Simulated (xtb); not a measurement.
CH$_{5}$AlS: energy and gradient calculation

The run: energy and gradient calculation of CH$_{5}$AlS, SMILES [CH3][AlH][SH]. Method and program: GFN0-xTB (xtb 6.7.1).

The geometry was optimised with GFN2-xTB.

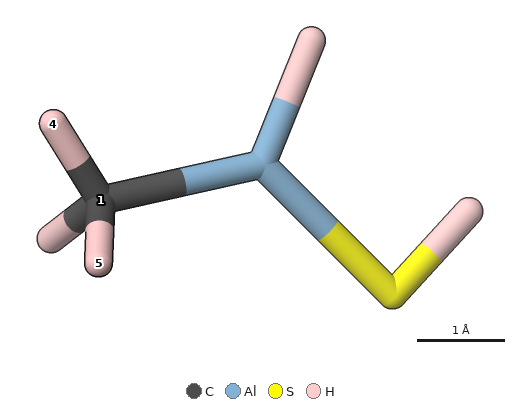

The input geometry (stick view, seen at a tilt; atoms are numbered from 1 in the order of the input). Sticks mark near contacts.

**Input file (geom.xyz)**
```
8
start
C     -0.68878600     1.12344400    -0.46212700
Al     0.52551200    -0.35452600     0.04457500
S     -0.06924400    -2.08543300     1.26076900
H     -0.16726700     1.94671900    -0.96037500
H     -1.19858500     1.54596900     0.41272800
H     -1.48308100     0.79108300    -1.14135400
H      2.01100100    -0.43982000    -0.36339800
H      1.16255000    -2.58453700     1.15338200
```

Run as:
```bash
xtb geom.xyz --grad --gfn 0 --chrg 0 --parallel 1 > xtb.out
```

**Output**
```
* xtb version 6.7.1
   ID    Z sym.   atoms
    1    6 C      1
    2   13 Al     2
    3   16 S      3
    4    1 H      4-8

           -------------------------------------------------
          |                Calculation Setup                |
           -------------------------------------------------

          program call               : xtb geom.xyz --grad --gfn 0 --chrg 0 --parallel 1
          coordinate file            : geom.xyz
          omp threads                :                     1

           -------------------------------------------------
          |                 G F N 0 - x T B                 |
           -------------------------------------------------

      * Hamiltonian:
        H0-scaling (s, p, d)           2.000000    2.486800    2.270000
        zeta-weighting                 1.000000
      * Dispersion:
        s8                             2.850000
        a1                             0.800000
        a2                             4.600000
        s9                             0.000000
      * Repulsion:
        kExp                           1.500000
        rExp                           1.000000
      * Coulomb:
        alpha                          0.000000
        third order                    atomic
        anisotropic                    false
      * Polar bond correction:
        rad-shift                      0.053700
        strength                      -0.012900
        en-exp                         3.484700
        en-scale                       0.509700

          ...................................................
          :                      SETUP                      :
          :.................................................:
          :  # basis functions                  34          :
          :  # atomic orbitals                  32          :
          :  # shells                           18          :
          :  # electrons                        18          :
          :  electronic temp.          300.0000000     K    :
          :  accuracy                    1.0000000          :
          :  -> integral cutoff          0.2500000E+02      :
          :  -> integral neglect         0.1000000E-07      :
          ...................................................
  Checking positiv definite overlap ...  done.

         #    Occupation            Energy/Eh            Energy/eV
      -------------------------------------------------------------
         1        2.0000           -0.7551090             -20.5476
       ...           ...                  ...                  ...
         3        2.0000           -0.5370133             -14.6129
         4        2.0000           -0.5282149             -14.3735
         5        2.0000           -0.5240262             -14.2595
         6        2.0000           -0.5088871             -13.8475
         7        2.0000           -0.4493699             -12.2280
         8        2.0000           -0.4297753             -11.6948
         9        2.0000           -0.4270221             -11.6199 (HOMO)
        10                         -0.2575136              -7.0073 (LUMO)
        11                         -0.1809710              -4.9245
        12                         -0.1753673              -4.7720
        13                         -0.1612244              -4.3871
        14                         -0.1397784              -3.8036
       ...                                ...                  ...
        32                          2.0177429              54.9056
      -------------------------------------------------------------
                  HL-Gap            0.1695085 Eh            4.6126 eV
             Fermi-level            0.0000000 Eh            0.0000 eV

 EHT (total)                   0 d,  0 h,  0 min,  0.002 sec
 EHT setup                      ...        0 min,  0.000 sec (  2.315%)
 Coordination number            ...        0 min,  0.000 sec (  1.046%)
 EEQ model density              ...        0 min,  0.000 sec (  1.016%)
 D4 Dispersion                  ...        0 min,  0.000 sec (  3.765%)
 Integral evaluation            ...        0 min,  0.001 sec ( 32.210%)
 Cholesky factorization         ...        0 min,  0.000 sec (  0.786%)
 Zeroth order Hamiltonian       ...        0 min,  0.000 sec (  9.596%)
 Gradient calculation           ...        0 min,  0.001 sec ( 46.349%)

         :::::::::::::::::::::::::::::::::::::::::::::::::::::
         ::                     SUMMARY                     ::
         :::::::::::::::::::::::::::::::::::::::::::::::::::::
         :: total energy              -9.526538451993 Eh    ::
         :: gradient norm              0.021134990175 Eh/a0 ::
         :: HOMO-LUMO gap              4.612561822923 eV    ::
         ::.................................................::
         :: H0 energy                 -9.572308847138 Eh    ::
         :: repulsion energy           0.086389077814 Eh    ::
         :: electrostat energy        -0.039159167271 Eh    ::
         :: -> Gsolv                   0.000000000000 Eh    ::
         ::    -> Gsasa                0.000000000000 Eh    ::
         ::    -> Gshift               0.000000000000 Eh    ::
         :: dispersion energy         -0.001459515399 Eh    ::
         :: short-range corr.          0.000000000000 Eh    ::
         :: add. restraining           0.000000000000 Eh    ::
         :: total charge               0.000000000000 e     ::
         :::::::::::::::::::::::::::::::::::::::::::::::::::::

           -------------------------------------------------
          |                Property Printout                |
           -------------------------------------------------

    * Orbital Energies and Occupations

         #    Occupation            Energy/Eh            Energy/eV
      -------------------------------------------------------------
         1        2.0000           -0.7551090             -20.5476
         2        2.0000           -0.6267368             -17.0544
         3        2.0000           -0.5370133             -14.6129
         4        2.0000           -0.5282149             -14.3735
         5        2.0000           -0.5240262             -14.2595
         6        2.0000           -0.5088871             -13.8475
         7        2.0000           -0.4493699             -12.2280
         8        2.0000           -0.4297753             -11.6948
         9        2.0000           -0.4270221             -11.6199 (HOMO)
        10                         -0.2575136              -7.0073 (LUMO)
        11                         -0.1809710              -4.9245
        12                         -0.1753673              -4.7720
        13                         -0.1612244              -4.3871
        14                         -0.1397784              -3.8036
        15                         -0.1361774              -3.7056
        16                         -0.1225092              -3.3336
        17                         -0.0827936              -2.2529
        18                         -0.0768306              -2.0907
        19                         -0.0450429              -1.2257
        20                         -0.0354050              -0.9634
       ...                                ...                  ...
        32                          2.0177429              54.9056
      -------------------------------------------------------------
                  HL-Gap            0.1695085 Eh            4.6126 eV
             Fermi-level            0.0000000 Eh            0.0000 eV

     #   Z          covCN         q      C6AA      α(0)
     1   6 C        3.609    -0.574    39.114     9.125
     2  13 Al       2.560     0.303   140.890    23.217
     3  16 S        1.762    -0.182   146.096    20.380
     4   1 H        0.924     0.152     1.378     1.836
     5   1 H        0.924     0.154     1.363     1.826
     6   1 H        0.924     0.154     1.368     1.829
     7   1 H        0.882    -0.062     4.409     3.287
     8   1 H        0.923     0.055     2.262     2.352

 Mol. C6AA /au·bohr⁶  :       1376.027263
 Mol. C8AA /au·bohr⁸  :      66327.069357
 Mol. α(0) /au        :         63.851660

Wiberg/Mayer (AO) data.
largest (>0.10) Wiberg bond orders for each atom

 ---------------------------------------------------------------------------
     #   Z sym  total        # sym  WBO       # sym  WBO       # sym  WBO
 ---------------------------------------------------------------------------
     1   6 C    3.795 --     4 H    0.934     2 Al   0.931     5 H    0.927
                             6 H    0.927
     2  13 Al   2.989 --     3 S    0.976     1 C    0.931     7 H    0.865
     3  16 S    1.959 --     2 Al   0.976     8 H    0.908
     4   1 H    0.984 --     1 C    0.934
     5   1 H    0.983 --     1 C    0.927
     6   1 H    0.984 --     1 C    0.927
     7   1 H    0.902 --     2 Al   0.865
     8   1 H    0.970 --     3 S    0.908
 ---------------------------------------------------------------------------

Topologies differ in total number of bonds
Writing topology from bond orders to xtbtopo.mol

 dipole moment from electron density (au)
     X       Y       Z
   0.0352   0.5529  -0.3489  total (Debye):    1.664

           -------------------------------------------------
          | TOTAL ENERGY               -9.526538451993 Eh   |
          | GRADIENT NORM               0.021134990175 Eh/α |
          | HOMO-LUMO GAP               4.612561822923 eV   |
           -------------------------------------------------

------------------------------------------------------------------------
------------------------------------------------------------------------
 total:
 *  cpu-time:     0 d,  0 h,  0 min,  0.010 sec
 * ratio c/w:     1.000 speedup
 SCF:
 *  cpu-time:     0 d,  0 h,  0 min,  0.002 sec
 * ratio c/w:     1.000 speedup
```

**Standard error**
```
normal termination of xtb
```

**Key numbers**

| quantity | value |
| --- | --- |
| outcome | converged |
| electrons treated | 18 |
| total energy | −9.526538 hartree |
| dispersion energy | −0.001460 hartree |
| basis functions | 34 |
| largest force | 0.837 eV/Å |
| HOMO | −11.62 eV |
| LUMO | −7.01 eV |
| dipole moment | 1.66 D |
| hardware | 1 thread of Intel Xeon @ 2.90GHz (Ice Lake), 16 GiB of memory available, shared host |
| peak memory | 0.072 GiB |
